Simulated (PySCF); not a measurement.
**C$_{4}$H$_{2}$N$_{4}$ (SMILES N#Cc1cnnnc1): density, localisation and related maps**

```json
{"atom": "N", "x (Å)": "3.0580", "y (Å)": "0.1112", "z (Å)": "0.0362"}
{"atom": "C", "x (Å)": "1.9135", "y (Å)": "0.0710", "z (Å)": "0.0209"}
{"atom": "C", "x (Å)": "0.5027", "y (Å)": "0.0194", "z (Å)": "0.0036"}
{"atom": "C", "x (Å)": "-0.2122", "y (Å)": "-1.1851", "z (Å)": "-0.0157"}
{"atom": "N", "x (Å)": "-1.5330", "y (Å)": "-1.1868", "z (Å)": "-0.0316"}
{"atom": "N", "x (Å)": "-2.1965", "y (Å)": "-0.0807", "z (Å)": "-0.0328"}
{"atom": "N", "x (Å)": "-1.6170", "y (Å)": "1.0715", "z (Å)": "-0.0148"}
{"atom": "C", "x (Å)": "-0.2997", "y (Å)": "1.1677", "z (Å)": "0.0059"}
{"atom": "H", "x (Å)": "0.2771", "y (Å)": "-2.1491", "z (Å)": "-0.0177"}
{"atom": "H", "x (Å)": "0.1160", "y (Å)": "2.1656", "z (Å)": "0.0235"}
```

Geometry: GFN2-xTB.

Theory: PBE0/pcSseg-1, SCF density, gas phase, non-relativistic in PySCF.

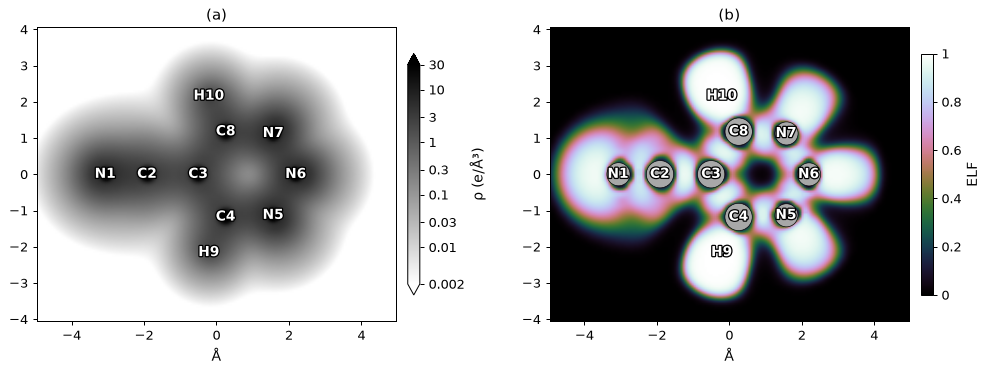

Figure 1. (a) electron density; (b) electron localisation function on the molecular plane. Grey discs cover the atomic cores in the ELF map.

> Describe what can be read from this map.

The section cuts through N, C and H sites. C–N (1.15 Å): ρ is about 3.6 e/Å³ halfway; the ELF peaks at about 0.85 between the atoms (a multiple bond). N–N (1.29 Å): ρ is about 2.8 e/Å³ halfway; the ELF peaks at about 0.90 between the atoms (localised, covalent bonding). C–C (1.40 Å): ρ at the midpoint is about 2.1 e/Å³; the ELF peaks at about 0.95 between the atoms; localised, covalent bonding. C–H (1.08 Å): the density is about 2.1 e/Å³ at the midpoint; the ELF climbs to about 1 towards the hydrogen, as it does in any bond to H: a covalent bond by its length. C–N (1.32 Å): ρ is about 2.5 e/Å³ halfway; the ELF peaks at about 0.90 between the atoms, as expected for localised, covalent bonding. The ELF also peaks beside N5, N1, N6 and N7, away from the bonds: lone-pair regions.

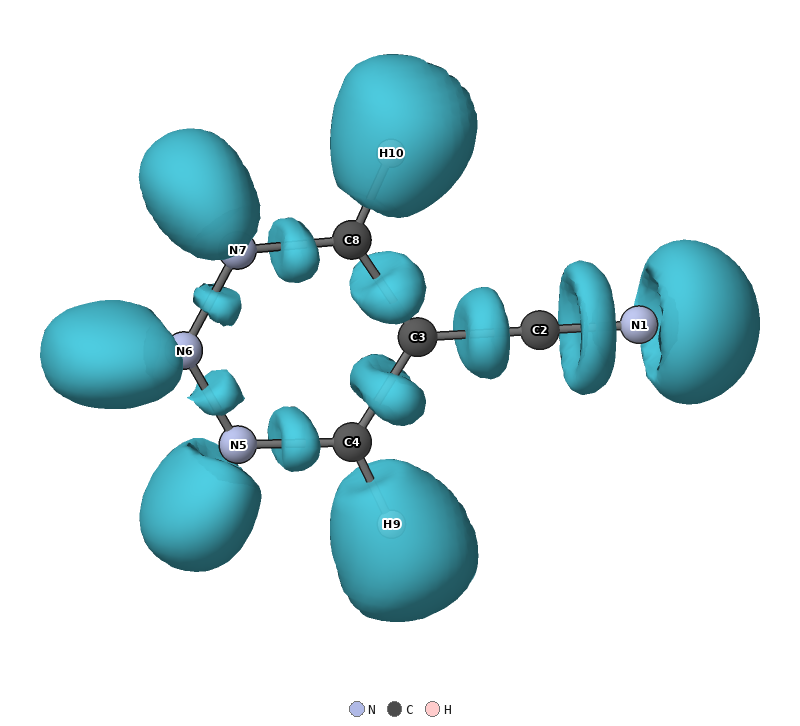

Figure 2. Isosurface of the ELF at 0.8 (cyan), seen at a tilt. Core shells and regions of very low density are left out.

> Describe the localisation domains.

The ELF exceeds this value in three regions between bonded C–C atoms (shared pairs), three regions between bonded C–N atoms (shared pairs), two regions between bonded N–N atoms (shared pairs), two regions around hydrogen nuclei and four lobes on N, pointing away from the bonds (lone pairs).

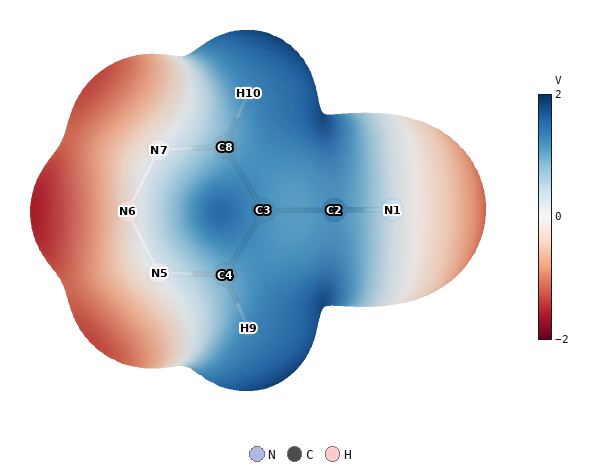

Figure 3. The electrostatic potential painted on the density surface at 0.002 e/bohr³, seen at a tilt; the colour scale runs from red (negative) to blue (positive).

> Describe the electrostatic potential map.

The most negative region (about −1.6 V) lies over N6, the most positive (about +1.9 V) over H9 and H10. N6 is a likely acceptor of a hydrogen bond.

> What dipole moment does the calculation give?

Its dipole moment is 1.23 D.

Cost: the PBE0/pcSseg-1 NMR shielding run behind this (10 atoms in its input) took 53 s on one thread (processor not recorded).
